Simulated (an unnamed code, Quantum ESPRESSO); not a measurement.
# Mode couplings of OsRu in the Bh ordering in a second program, part 5 of 6

Each step names its level of theory.

So far, highest frequency, solved or plainly interpolated (cm⁻¹): step 4 (phonons and couplings with ph.x: Gaussian smearing of 0.2 eV) 257; step 6 (cutoff 476.199 eV) 258. The relaxed cell has a = 2.708, c = 4.283 Å (conventional setting).

The structure was built from a prototype and need not be the compound's stable phase.

**7. Coupling and resistivity: Gaussian smearing of 0.2 eV**

A first run on coarse meshes.

This step: DFT PBEsol, scalar-relativistic, plane waves, PAW (unnamed code).

Input file input.yaml:

```yaml
crystal:
  lattice:
    - [2.7084820546, 2.9052e-06, 0.0]
    - [-1.3542435433, 2.3456128124, 0.0]
    - [0.0, 0.0, 4.282519396]
  atoms:
    - { symbol: Os, position: [0.3333333333, 0.6666666667, 0.25] }
    - { symbol: Ru, position: [0.6666666667, 0.3333333333, 0.75] }
kpoints:
  mp_grid: { grid: [6, 6, 4] }
hamiltonian:
  xc: pbesol
scf:
  occupations: { method: gaussian, width: 0.2 }
output:
  eigenvalues: true
phonons:
  method: dfpt
  qmesh: [2, 2, 2]
  temperatures: { t_max: 1000, t_step: 50 }
  qpath:
    path:
      - [[0.0, 0.0, 0.0], [0.5, 0.0, 0.0], [0.33333333, 0.33333333, 0.0], [0.0, 0.0, 0.0], [0.0, 0.0, 0.5], [0.5, 0.0, 0.5], [0.33333333, 0.33333333, 0.5], [0.0, 0.0, 0.5]]
      - [[0.5, 0.0, 0.5], [0.5, 0.0, 0.0]]
      - [[0.33333333, 0.33333333, 0.5], [0.33333333, 0.33333333, 0.0]]
    npoints: 10
  electrical_resistivity:
    mesh: [12, 12, 8]
    temperatures: [20.0, 50.0, 77.0, 100.0, 150.0, 200.0, 300.0, 400.0, 600.0, 800.0]
  electron_occupations: "off"
```

On the command line:

```
> dft run input.yaml --threads 4 --pin off --max-ram 8192MiB --backend cpu --events-out ev --progress --plain --runs-dir out
```

Numbers of over 12 decimals in the logs are rounded to 6 here.

The program printed:

```text
Warning: phonons: the dynamical matrix that this run interpolates holds no multipole term above the dipole-dipole one, and a site of this crystal is no centre of inversion, so its interpolated transverse optical and acoustic branches and sound speeds can stay off near Gamma, and the density of states and the thermodynamics with them. What a run solves at a wave vector of phonons.qpoints, Gamma apart, where the deck admits one, is free of this, and under fd what a larger phonons.supercell samples
[...]
Crystal: 2 atoms, lattice volume = 27.207 Å³
Basis set: ecut = 420 eV, 537 PW (Γ), exchange–correlation on 40×40×60 points (8 copies of the dense FFT grid, shifted against one another)
Bands: 20, of which v1, the nominal top of the filled ones, is band 16 counted from 1 (15 counted from 0)
Symmetry: 12 space group operations
k-points: 21 of 144 (time reversal used)
[...]
SCF iter   1: F=—  HF=-17067.542484 eV  |F-HF|=—  |Δ(HF+E_count)|=         —  Δρ=1.30e-2  dr2=3.33e-2  ethr=1.77e-3  ⟨swp⟩=4.9  Hψ=3616  notcnv=0  defer=3
automatic band count: the SCF goes on with 24 bands, as 20 were too few: they end inside the smearing window of the response
[...]
SCF iter   2: F=—  HF=-17067.539469 eV  |F-HF|=—  |Δ(HF+E_count)|=   3.02e-3  Δρ=6.85e-3  dr2=9.23e-3  ethr=1.04e-4  ⟨swp⟩=1.2  Hψ=676  notcnv=0  defer=3
[...]
SCF iter   8: F=-17067.538489 eV  HF=-17067.538489 eV  |F-HF|=1.82e-11  |Δ(HF+E_count)|=  1.46e-11  Δρ=2.73e-7  dr2=6.32e-12  ethr=1.00e-12  ⟨swp⟩=7.3  Hψ=2512  notcnv=0
SCF 1 converged in 8 iterations: F = -17067.538489 eV  dr2 = 6.32e-12
[...]
iter 1 solved again at ethr=1.16e-8 eV; its pass at ethr=3.10e-3 eV (dr2=3.71e-6 eV) is discarded
SCF iter   1: F=—  HF=-17067.538485 eV  |F-HF|=—  |Δ(HF+E_count)|=         —  Δρ=3.65e-7  dr2=4.28e-11  ethr=1.16e-8  ⟨swp⟩=3.1  Hψ=2957  notcnv=0
eigensolver tolerance schedule: the retry pair's looser diagonalisation over-reported the residual by 86570.79 of it (diagonalisation noise at 0.48 of the residual, at the tolerance the schedule requests for it); recorded, not acted on — ethr = c·dr2/N_el stays at c = 1.0e-1
[...]
SCF iter   2: F=—  HF=-17067.538489 eV  |F-HF|=—  |Δ(HF+E_count)|=   3.60e-6  Δρ=2.58e-7  dr2=1.50e-11  ethr=1.00e-12  ⟨swp⟩=3.0  Hψ=1028  notcnv=0
[...]
SCF iter   7: F=-17067.538489 eV  HF=-17067.538489 eV  |F-HF|=3.64e-12  |Δ(HF+E_count)|=  3.64e-12  Δρ=2.05e-9  dr2=1.50e-15  ethr=1.00e-12  ⟨swp⟩=1.0  Hψ=924  notcnv=0
SCF 2 converged in 7 iterations: F = -17067.538489 eV  dr2 = 1.50e-15
phonons: the bands overlap, so this run is a metal and interpolates without the dipole-dipole term. If the crystal is really an insulator or semiconductor, its LO-TO splitting is missing
NSCF: frozen V_eff on 21 k-points
[...]
DFPT response loops at q = (0, 0, 0) (fractional): preconditioner auto → Kerker (q_TF=auto, 2.803 Å⁻¹) (partly filled bands, converged f_vac=0.000); β = 1.00, the filter's whole step (`scf.mixing.beta` (0.50) is not read by the response loops under this deck's `scf.mixing.preconditioner`; to damp them name `kerker` or `kerker_dos`, under which they read `scf.mixing.beta`, and type it under 1.00, their step now; both keys bind the ground state too); Broyden in place of MSR1
[...]
Bands: 24, of which v1, the nominal top of the filled ones, is band 16 counted from 1 (15 counted from 0)
SCF iter   1: F=—  HF=-17067.542484 eV  |F-HF|=—  |Δ(HF+E_count)|=         —  Δρ=1.30e-2  dr2=3.33e-2  ethr=1.77e-3  ⟨swp⟩=4.9  Hψ=2042  notcnv=0  defer=3
[...]
SCF iter   8: F=-17067.538489 eV  HF=-17067.538489 eV  |F-HF|=7.28e-12  |Δ(HF+E_count)|=  1.46e-11  Δρ=2.73e-7  dr2=6.30e-12  ethr=1.00e-12  ⟨swp⟩=2.0  Hψ=1376  notcnv=0
SCF 3 converged in 8 iterations: F = -17067.538489 eV  dr2 = 6.30e-12
[...]
SCF converged after 8 iterations
Free energy (F): -17067.538489 eV
[...]
Internal energy: -17067.493046 eV  (E = F + TS)
E sigma→0 (E₀):  -17067.515768 eV
Entropy (-TS):   -0.045443 eV (-22.721 meV/atom)
Fermi energy:    25.289010 eV
[...]
--- Band table (eV; the first three rows and the last of 21) ---
  k-point 0: bands = [... 12 lower, 22.3609, 22.9496, 22.9496, 23.5203, 23.5203, 25.6327, 26.5306, 26.5306, ... 4 higher]
  k-point 1: bands = [... 12 lower, 22.0048, 22.5598, 22.5598, 23.7510, 24.3822, 24.3822, 26.5203, 26.5203, ... 4 higher]
  k-point 2: bands = [... 12 lower, 21.7887, 21.8652, 22.1284, 22.1284, 25.5254, 25.5254, 26.0350, 26.0350, ... 4 higher]
  k-point 20: bands = [... 12 lower, 21.6356, 22.1488, 23.6333, 23.8094, 26.3462, 26.6425, 33.1267, 33.9207, ... 4 higher]
--- Phonons (Γ-DFPT): 4 representative perturbations + reference (Σ response iterations 18) ---
  ASR residual: 2.599e-4 → 0.000e0 eV/Å²; symmetrization residual: 1.313e-7 eV/Å²
  ASR residual per site (eV/Å²): 5.24e-5 2.60e-4
  Γ frequencies (cm⁻¹): 0.00 0.00 0.00 167.47 167.47 226.95
--- Phonons (arbitrary-q DFPT): 4 irreducible q on the 2×2×2 mesh ---
  q = [0.0000, 0.0000, 0.0000] (star 1, of the zone-centre solve; hermiticity 2.10e-8, symmetrization 4.01e-9): -0.00 0.00 0.00 167.47 167.47 226.95
  q = [0.0000, 0.0000, -0.5000] (star 1, 4 solved perturbations in 162 linear systems a pass and spin channel, the states on 60 of 144 k-point pairs; hermiticity 4.67e-9, symmetrization 2.34e-9): 112.30 112.30 155.38 155.38 158.85 211.45
[...]
sum rule: each row above includes the acoustic sum rule's correction from the zone centre's row sums; it moved no ω² by more than (0.84 cm⁻¹)²
  mesh force constants: q→R imaginary residual 8.23e-18; ASR residual 2.599e-4 → 0.000e0 eV/Å²; symmetrization residual 1.243e-14 eV/Å²
  interpolated dispersion: 93 rows × 6 modes
  density of states and harmonic sums: on the 26×26×16 q-mesh, interpolated from the force constants of a 2×2×2 supercell (no non-analytic term)
  largest difference from the sums on the solved wave vectors: F 7.75e-2 eV, S 1.10e-4 and C_V 3.23e-5 eV/K
  zero-point energy: 0.060241 eV/cell   skipped modes (ω ≤ 0): 3   left out of the sums: 4.62e-5 of the cell's modes: C_V's classical limit lies that fraction below 3 k_B per atom; for a crystal, a wire or a layer, F and S can be off by more, and a phonons.interpolated_qmesh denser along its periods is the remedy for the sampling
--- Electrical resistivity: potentials and phonons of a 2×2×2 supercell ---
  scattering by harmonic phonons alone, with no dipole-dipole term; scattering by other electrons, impurities, surfaces and spin disorder is left out, and so is spin–orbit coupling
  the resistivity is that of a variational response, whose dependence on the energy is improved iteratively
  at the Fermi level of each mesh (of a tensor a third of its trace):
           mesh   spin    states/(eV spin)  plasma energy (eV)         λ      λ_tr    ħω_log (meV)
        12×12×8                     0.6768              8.1570    0.5568    0.5909          18.395
          6×6×4                     0.6404              8.1082    0.5160    0.5751          18.658
  resistivity on the deck's mesh, µΩ·cm:
     T (K)       trace/3  mesh converged            xx            yy            zz    lowest order   relaxation time
     20.00     3.9207e-3              no     4.1507e-3     4.1507e-3     3.4606e-3       7.9364e-3         5.4527e-3
     50.00     3.3299e-1              no     3.5708e-1     3.5708e-1     2.8481e-1       4.8194e-1         3.4514e-1
     77.00      1.1922e0              no      1.2923e0      1.2923e0     9.9200e-1        1.4407e0          1.1744e0
    100.00      2.1216e0              no      2.3079e0      2.3079e0      1.7490e0        2.3863e0          2.0529e0
    150.00      4.2073e0              no      4.5888e0      4.5888e0      3.4443e0        4.4674e0          4.0165e0
    200.00      6.1962e0             yes      6.7620e0      6.7620e0      5.0644e0        6.4786e0          5.8931e0
    300.00      9.9609e0              no      1.0869e1      1.0869e1      8.1448e0        1.0343e1          9.4532e0
    400.00      1.3600e1              no      1.4831e1      1.4831e1      1.1137e1        1.4103e1          1.2897e1
    600.00      2.0748e1              no      2.2595e1      2.2595e1      1.7053e1        2.1505e1          1.9660e1
    800.00      2.7814e1              no      3.0248e1      3.0248e1      2.2946e1        2.8827e1          2.6336e1
  mean free path at 20 K (of a tensor a third of its trace): 16629 nm by what each carries, 14037 by the Fermi surface alone
  Hall coefficient in a weak field at 20 K (a third of the trace): (none: it, or that of a finer mesh, parts from a neighbouring mesh's by over half of the finer one's) (as a tensor it moves by 62.1 % between the two finest meshes); by each state's relaxation time: 8.060e-11 m³/C; by a constant relaxation time: 5.802e-11 m³/C
[...]
the resistivity times a path that all electrons share, by the Fermi surface of the deck's mesh alone (a third of the trace): 5.526e-16 Ω·m²
  not converged in the mesh (λ; λ_tr; the resistivity at 20 K by 23.50 %; the resistivity at 50 K by 3.92 %; the resistivity at 77 K by 3.28 %; the resistivity at 100 K by 3.32 %; the resistivity at 150 K by 2.72 %; the resistivity at 300 K by 3.87 %; the resistivity at 400 K by 5.41 %; the resistivity at 600 K by 6.97 %; the resistivity at 800 K by 7.34 %): between neighbouring meshes, the two finest first, λ moves  [...]
  vibrations of 8 cells: unjudged by the run; compare a larger repeat
  the changes of the potential over all sites missed a rigid shift's by 0.00 % (the site terms' by 0.02 %)
  between the force constants' wavevectors the phonons are obtained by Fourier interpolation alone: phonons.electron_occupations is off
```

Run time: 44 s. Hardware: 4 threads of Arm Neoverse V2, shared host; peak memory 0.61 GiB.

The column dr2 measures how far the density is from self-consistency, as an energy; F and HF (Harris–Foulkes) agree once it is small.

This step gave:

- zero point energy: 0.06024 eV/cell
- share of imaginary modes in the plain interpolation between solved wavevectors: 0
- highest frequency, solved or plainly interpolated: 247.2 cm⁻¹
- Debye temperature (second moment): 314 K
- resistivity at 300 K: 9.961 μΩ cm, mean of the axes
- coupling constant λ: 0.5568
- density of states at the Fermi level: 0.6768 states/eV a spin and cell
- log mean phonon energy ħω_log: 18.4 meV
- transport coupling constant λ_tr: 0.6049, 0.6049, 0.563 (xx, yy, zz)
- Drude plasma energy: 7.819, 7.819, 8.794 eV (xx, yy, zz)
- resistivity times mean free path: 6.033, 6.033, 4.514 × 10⁻¹⁶ Ω m² (xx, yy, zz)
- second-moment phonon energy ħω₂: 20.22 meV, from the broadened α²F curve
- coupling λ by branch: 0.115, 0.0941, 0.117, 0.0777, 0.0707, 0.0825 (branches by rank of frequency)

Solved on the 2×2×2 mesh alone; all other wavevectors are interpolated. Phonon branches along the path, in cm⁻¹:

```
    point  branch 1  branch 2  branch 3  branch 4  branch 5  branch 6
        Γ         0         0         0       168       168       227
        M       112       122       154       186       209       211
        K       120       132       153       187       208       222
        Γ         0         0         0       168       168       227
        A       112       112       155       155       159       211
        L       114       132       135       194       228       247
        H       104       120       156       220       226       240
        A       112       112       155       155       159       211
jump to L       114       132       135       194       228       247
        M       112       122       154       186       209       211
jump to H       104       120       156       220       226       240
        K       120       132       153       187       208       222
```

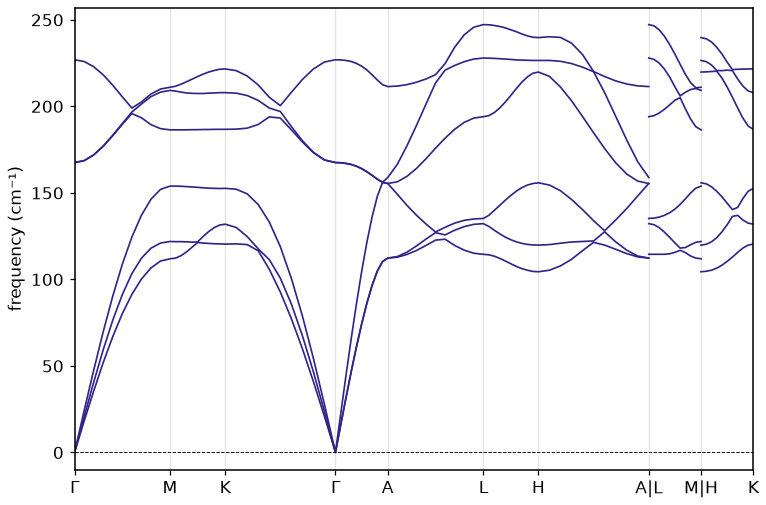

Phonon branches along the path.

The Eliashberg function α²F has structure finer than the step of the table below, so its rows give means over 1 meV, whole bins alone (the curve runs from 0.12 to 30.5 meV). Peaks (meV: height): α²F 14.0: 0.566, 15.4: 0.494, 17.4: 0.601, 23.8: 0.625, 26.0: 0.655, 27.2: 0.674; α²F tr 14.0: 0.627, 15.4: 0.535, 17.6: 0.709, 23.8: 0.678, 25.7: 0.757, 27.2: 0.767.

Eliashberg function α²F against phonon energy; means over each step:

```
phonon energy (meV)      α²F   α²F tr
                  2   5.8e-5        0
                  3   3.1e-4   6.3e-5
                  4  0.00136   2.4e-4
                  5  0.00334   8.1e-4
                  6  0.00563  0.00170
                  7  0.00887  0.00313
                  8   0.0130  0.00537
                  9   0.0187  0.00888
                 10   0.0282   0.0154
                 11   0.0432   0.0283
                 12   0.0711   0.0569
                 13    0.197    0.205
                 14    0.492    0.549
                 15    0.413    0.461
                 16    0.245    0.269
                 17    0.368    0.395
                 18    0.437    0.541
                 19   0.0827    0.108
                 20   0.0118  0.00796
                 21   0.0711   0.0365
                 22    0.101   0.0661
                 23    0.194    0.177
                 24    0.449    0.480
                 25    0.354    0.383
                 26    0.585    0.673
                 27    0.592    0.673
                 28    0.322    0.367
                 29    0.169    0.193
                 30    0.112    0.115
```

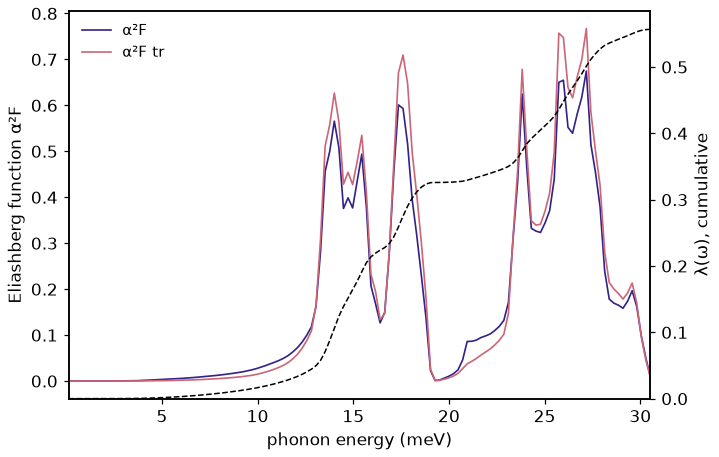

Eliashberg function α²F against phonon energy. The dashed line is the running λ.

Phonon-limited, linearised Boltzmann equation on a 12x12x8 mesh. Resistivity against temperature; values in μΩ cm:

```
temperature (K)  along x  along z
             20  0.00415  0.00346
             50    0.357    0.285
             77     1.29    0.992
            100     2.31     1.75
            150     4.59     3.44
            200     6.76     5.06
            300     10.9     8.14
            400     14.8     11.1
            600     22.6     17.1
            800     30.2     22.9
```

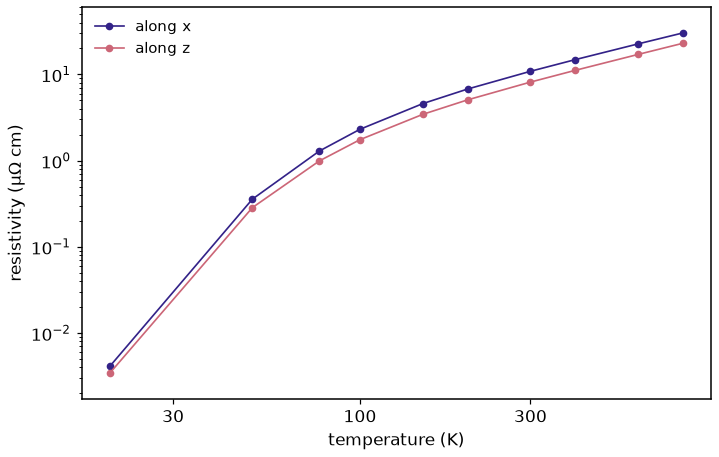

Resistivity, plotted against temperature.

Resistivity, by row:

```
T (K)  ρ_xx (μΩ cm)      ρ_yy      ρ_zz  ρ by Ziman's lowest order, mean  ρ by relaxation times, mean  within 2 % of the coarser mesh
   20      0.004151  0.004151  0.003461                         0.007936                     0.005453                              no
   50        0.3571    0.3571    0.2848                           0.4819                       0.3451                              no
   77         1.292     1.292     0.992                            1.441                        1.174                              no
  100         2.308     2.308     1.749                            2.386                        2.053                              no
  150         4.589     4.589     3.444                            4.467                        4.016                              no
  200         6.762     6.762     5.064                            6.479                        5.893                             yes
  300         10.87     10.87     8.145                            10.34                        9.453                              no
  400         14.83     14.83     11.14                             14.1                         12.9                              no
  600         22.59     22.59     17.05                            21.51                        19.66                              no
  800         30.25     30.25     22.95                            28.83                        26.34                              no
```

Some points of the scattering mesh along the symmetry lines, up to three branches each (those of largest λ), at most 39 rows; the frequencies are those of the scattering step, which can differ from the solved and plainly interpolated ones; single rows converge slowly. Mode couplings:

```
    q1      q2     q3  branch  ħω (meV)     λ_q  half width (meV)
0.3333       0      0       3     16.51   0.162            0.0936
0.3333       0      0       4     24.19   0.143             0.177
0.3333       0      0       5     24.75   0.148             0.193
0.3333  0.3333      0       1     14.93   0.168            0.0797
0.3333  0.3333      0       2     16.36   0.165            0.0941
0.3333  0.3333      0       5     25.78   0.141               0.2
     0       0  0.125       3      6.82  0.0697            0.0069
     0       0  0.125       4     20.67  0.0668            0.0607
     0       0  0.125       5     20.67  0.0668            0.0607
0.0833       0    0.5       2     14.22   0.035            0.0151
0.0833       0    0.5       3     17.96  0.0537            0.0368
0.0833       0    0.5       6     26.31  0.0463            0.0681
0.4167       0    0.5       1      14.4   0.127            0.0561
0.4167       0    0.5       2     16.24  0.0903            0.0507
0.4167       0    0.5       3     16.67   0.125             0.074
  0.25    0.25    0.5       1     13.58   0.153              0.06
  0.25    0.25    0.5       2     15.03   0.152            0.0728
  0.25    0.25    0.5       3     18.46  0.0939             0.068
   0.5       0  0.375       1     14.19   0.123            0.0527
   0.5       0  0.375       2     15.96   0.111              0.06
   0.5       0  0.375       3     16.91   0.165             0.101
0.3333  0.3333    0.5       1     12.95   0.144            0.0512
0.3333  0.3333    0.5       2     14.85   0.143             0.067
0.3333  0.3333    0.5       4     27.26   0.106             0.167
0.3333  0.3333      0       1     14.93   0.168            0.0797
0.3333  0.3333      0       2     16.36   0.165            0.0941
0.3333  0.3333      0       5     25.78   0.141               0.2
```

(Part 5 of 6 ends here.)

[Logs are printed without paths, hosts, clocks, repeated set-up lines and the standing remarks that a program may print on its own settings, such as how far it seeks lower states.]

[Hosts, paths, dates, database ids (printed as entryN), source tags and the programs' standing remarks are cut or masked in the printed files.]

[This study's Quantum ESPRESSO runs used version 7.5.]
